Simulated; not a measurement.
# Band structure of 1T-MgCl₂ monolayer in an electric field

1T-MgCl₂ monolayer; a = 3.624 Å in the plane. Calculated with the PBE functional (a plane-wave cutoff of 420 eV and 18 × 18 × 1 k-points). The field stands at right angles to the layer. Each panel has its zero at its own valence-band top.

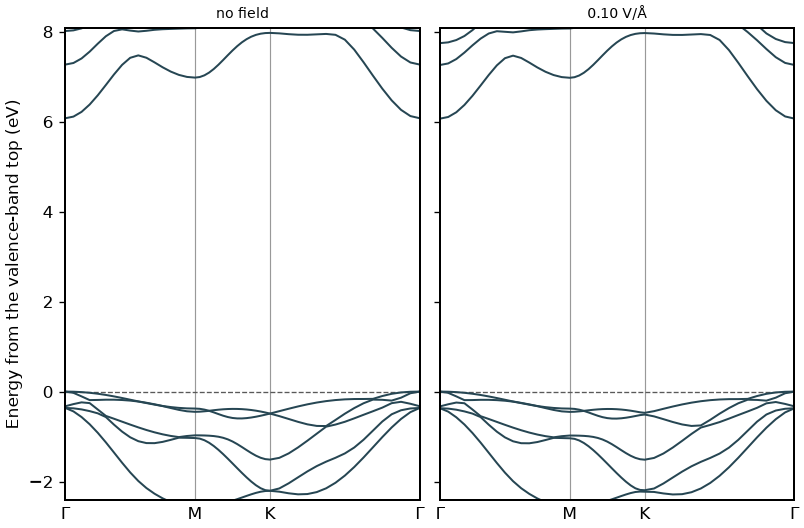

```
   field  gap on the path (eV)  smallest vertical gap (eV)  valence top  conduction bottom
no field                  6.08                        6.08            Γ                  Γ
0.10 V/Å                  6.07                        6.07            Γ                  Γ
```

The gap on this path changes by less than 0.01 eV. Gaps from PBE tend to fall short of measured ones, often by a third or more.

Wall times of the underlying runs (PBE-D3(BJ), MgCl2, 3 atoms, k-mesh 18×18×1, cutoff 420 eV), all on 2 threads of Arm Neoverse V2, shared host:

| run | wall time |
| --- | --- |
| SCF, bands and DOS | 10 s |
| SCF and bands | 10 s |
